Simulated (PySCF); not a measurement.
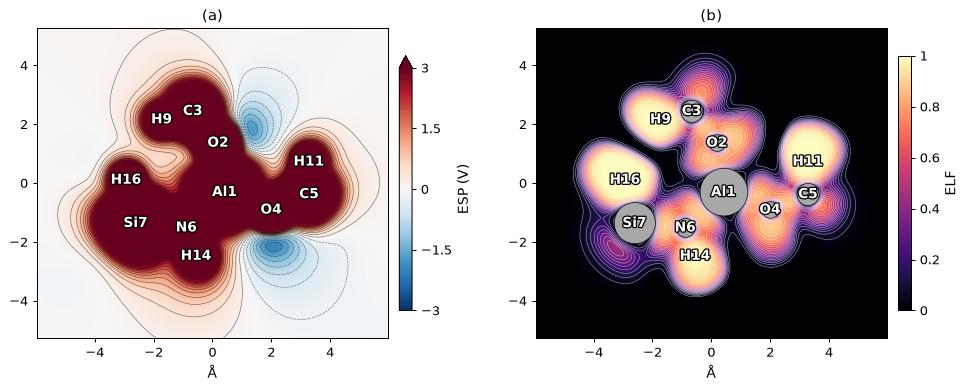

*C₂H₁₀AlNO₂Si. (a) electrostatic potential; (b) ELF on the plane of atoms Al1, N6 and Si7. Grey discs cover the atomic cores in the ELF map.*

Geometry: PBE0-D3(BJ)/def2-SVP.

The calculation used PySCF, PBE0/pcSseg-1 Al:pcSseg-2, SCF density, gas phase, non-relativistic.

Input file:

```
{"job": {"kind": "nmr", "xc": "PBE0", "basis": {"default": "pcSseg-1", "Al": "pcSseg-2"}}, "charge": 0, "multiplicity": 1}
Al    -0.058105     0.495528     0.205403
O     -1.055217    -0.831412    -0.059228
C     -1.199768    -2.138277    -0.486323
O     -0.715268     1.881516     0.916693
C     -1.966812     2.289578     1.358067
N      1.672380     0.581929    -0.206339
Si     2.744220    -0.579820    -0.918911
H     -2.091782    -2.240254    -1.129609
H     -0.329638    -2.500640    -1.064082
H     -1.334145    -2.823930     0.370300
H     -2.734447     1.498618     1.267715
H     -1.925592     2.593978     2.419402
H     -2.320469     3.163788     0.781698
H      2.105156     1.474625     0.025881
H      3.307339    -0.126707    -2.231887
H      1.962831    -1.832403    -1.151813
H      3.910768    -0.906737    -0.036704
```

Command:

```sh
OMP_NUM_THREADS=1 python probes_run.py task.json out
```

### Interpret the plot.

- The plane passes through Al, O, C, N, Si and H nuclei.
- C–O (1.38 Å): the ELF peaks at about 0.90 between the atoms; a polar covalent bond.
- Al–O (1.68 Å): the ELF peaks at about 0.85 in the valence shell of O, 0.6 Å from its nucleus, and is about 0.40 at the midpoint.
- Si–N (1.73 Å): the ELF peaks at about 0.90 between the atoms (a polar covalent bond).
- Al–N (1.78 Å): the ELF peaks at about 0.90 in the valence shell of N, 0.7 Å from its nucleus, and is about 0.65 at the midpoint.
- N–H (1.02 Å): the ELF climbs to about 1 towards the hydrogen, as it does in any bond to H (a covalent bond by its length).
- The ELF also peaks beside O4 and O2, away from the bonds: lone-pair regions.
- Outside the dense part of the molecule the potential is most negative (−2.0 V) near O4.

Run time: the PBE0/pcSseg-1 Al:pcSseg-2 NMR shielding run behind this (17 atoms in its input) took 1.8 min of wall time on one thread of Intel Xeon at 2.5 GHz, with a peak memory of 1 GiB. The host was shared with other jobs.
